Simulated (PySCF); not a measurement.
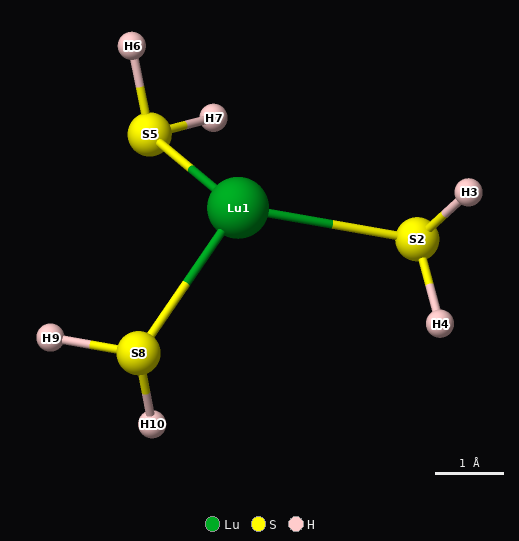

*The structure as given in the input (ball-and-stick view, seen at a tilt; atoms are numbered from 1 in the order of the input). Sticks mark near contacts.*

## LuH6S3 (charge +3): single-point calculation

The run: single-point calculation of LuH6S3, charge +3. Method and program: RKS TPSS, Lu lcecp-1-SVP with ECP60, S def2-SVP, H def2-SVP; non-relativistic Hamiltonian with a scalar-relativistic core potential; density fitting (PySCF 2.14.0).

Some settings of this run were made unusual or wrong on purpose.

**The program's output**
```
init E= -1211.43228957494
  HOMO = -0.983555599045409  LUMO = -0.694504540105054  gap/eV = 7.86548
cycle= 1 E= -1235.85911476954  delta_E= -24.4  |g|= 1.93  |ddm|= 4.05
  HOMO = -0.660052854357979  LUMO = -0.62852657188629  gap/eV = 0.85787
cycle= 2 E= -1228.77733222844  delta_E= 7.08  |g|= 4.34  |ddm|= 6.93
  HOMO = -0.686330700335275  LUMO = -0.461595633647583  gap/eV = 6.11535
cycle= 3 E= -1236.51734625363  delta_E= -7.74  |g|= 0.902  |ddm|= 5.95
  HOMO = -0.773457986606864  LUMO = -0.645741848991526  gap/eV = 3.47533
cycle= 4 E= -1236.81071659222  delta_E= -0.293  |g|= 0.342  |ddm|= 2.25
  HOMO = -0.771966983074788  LUMO = -0.621602514237819  gap/eV = 4.09163
cycle= 5 E= -1236.85439920548  delta_E= -0.0437  |g|= 0.057  |ddm|= 0.536
  HOMO = -0.770052391509604  LUMO = -0.618052188643286  gap/eV = 4.13614
cycle= 6 E= -1236.85535624274  delta_E= -0.000957  |g|= 0.0131  |ddm|= 0.0796
  HOMO = -0.771663460218041  LUMO = -0.617778759496568  gap/eV = 4.18742
cycle= 7 E= -1236.85539571056  delta_E= -3.95e-05  |g|= 0.00776  |ddm|= 0.0294
  HOMO = -0.771308763588036  LUMO = -0.617559399133897  gap/eV = 4.18373
cycle= 8 E= -1236.85541622983  delta_E= -2.05e-05  |g|= 0.000992  |ddm|= 0.0121
  HOMO = -0.771325133402745  LUMO = -0.617527852417657  gap/eV = 4.18504
cycle= 9 E= -1236.85541652357  delta_E= -2.94e-07  |g|= 0.000335  |ddm|= 0.00157
  HOMO = -0.771313584833916  LUMO = -0.617518347994494  gap/eV = 4.18498
cycle= 10 E= -1236.85541656153  delta_E= -3.8e-08  |g|= 6.88e-05  |ddm|= 0.000471
  HOMO = -0.771313716678743  LUMO = -0.617518937317909  gap/eV = 4.18497
cycle= 11 E= -1236.85541656314  delta_E= -1.61e-09  |g|= 2.14e-05  |ddm|= 0.000104
  HOMO = -0.77131458329284  LUMO = -0.617519253882974  gap/eV = 4.18498
```

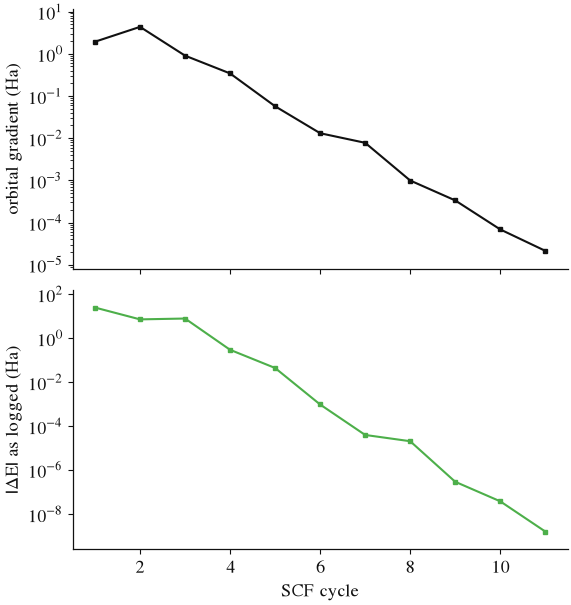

*Convergence of the self-consistent field: orbital gradient and size of the energy change against the SCF cycle.*

The residual comes down, with one marked jump up, by a factor of about 2, at step 2.

```
Extra cycle  E= -1236.85541656314  delta_E= -2.96e-12  |g|= 2.2e-05  |ddm|= 5.25e-05
converged SCF energy = -1236.85541656314
```

The run was set up as follows.

**Input file**
```python
mol = gto.M(atom='''
Lu     0.05848    -0.07612     0.76261
S      2.60541     0.00848    -0.36007
H      3.49063    -0.06213     0.68687
H      2.87949    -1.23432    -0.87360
S     -1.34240     2.18761    -0.03012
H     -1.47845     2.98837     1.07678
H     -0.46369     2.99971    -0.70143
S     -1.49582    -2.32727     0.25097
H     -2.80499    -1.91667     0.28599
H     -1.44866    -2.56766    -1.09799''',
    basis={'Lu': 'lcecp-1-SVP', 'S': 'def2-SVP', 'H': 'def2-SVP'},
    ecp={'Lu': 'lcecp-1-SVP'},
    charge=3, spin=0)
mf = dft.RKS(mol, xc='TPSS')
mf.grids.atom_grid = (10, 14)  # f atoms: at least (60, 302), unpruned
mf = mf.density_fit()  # Lu AutoAux, S def2-universal-JKFIT, H def2-universal-JKFIT
mf.conv_tol = 1e-08; mf.max_cycle = 55
mf.kernel(dm0)
```

The script is an equivalent of the set-up of the self-consistent field. The run itself was carried out by a driver, which started from the orbitals of the step before it where there was one and computed the further properties.

Launch command:
```bash
OMP_NUM_THREADS=2 python <driver script>
```

**Outcome**

| quantity | value |
| --- | --- |
| outcome | converged |
| total energy | −1236.855417 hartree |
| HOMO | −20.99 eV |
| LUMO | −16.80 eV |
| largest force (length of the vector) | 3.569 eV/Å |
| hardware | 2 threads of Arm Neoverse V1, 24 GiB of memory available, shared host |
| wall time | 4.8 s (CPU time 9.7 s) |
| peak memory | 3.5 GiB |

Some settings of this run were drawn to be unusual or wrong. It converged; results that depend on the unusual settings are not reference values.
